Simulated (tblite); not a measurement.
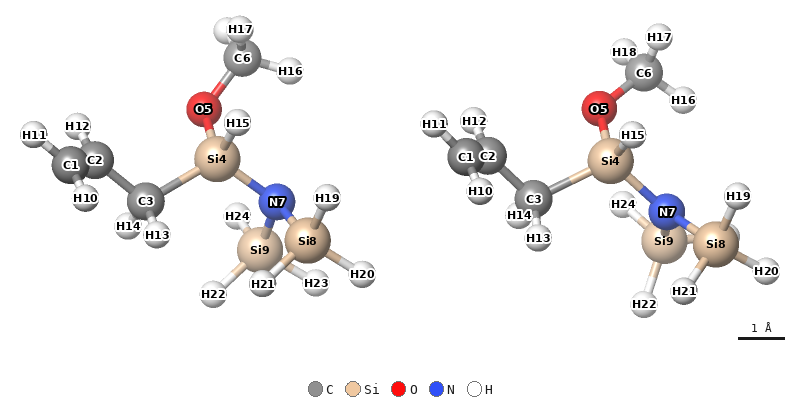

Two geometries of C₄H₁₅NOSi₃, drawn at one scale. One is the start of a relaxation, the other its converged end. Style: ball-and-stick. Shown at a tilt.

These are results of tblite, GFN2-xTB geometry optimisation, gas phase, not measurements. 

> Which of the two is the end point?

The right one is the relaxed one. The atom that moves furthest after the best rigid fit is H23 (1.07 Å). Largest moves by element: H 1.07 Å, N 0.41 Å, O 0.41 Å, C 0.34 Å, Si 0.34 Å. Near-neighbour distances that change, for instance: Si4–N7 1.686 → 1.748 Å, N7–Si9 1.685 → 1.745 Å, N7–Si8 1.694 → 1.742 Å, C2–C3 1.519 → 1.485 Å. Among the angles between lasting bonds that change: Si8–N7–Si9 109.9° → 119.4°, C3–Si4–O5 112.1° → 103.7°, Si4–N7–Si8 111.8° → 119.9°. Groups turn about Si4–O5 by about 30°. The energy falls by 66.6 kJ/mol in 168 geometry steps. Cost: 3.6 s on 1 thread of Arm Neoverse N1, with other jobs on the host.
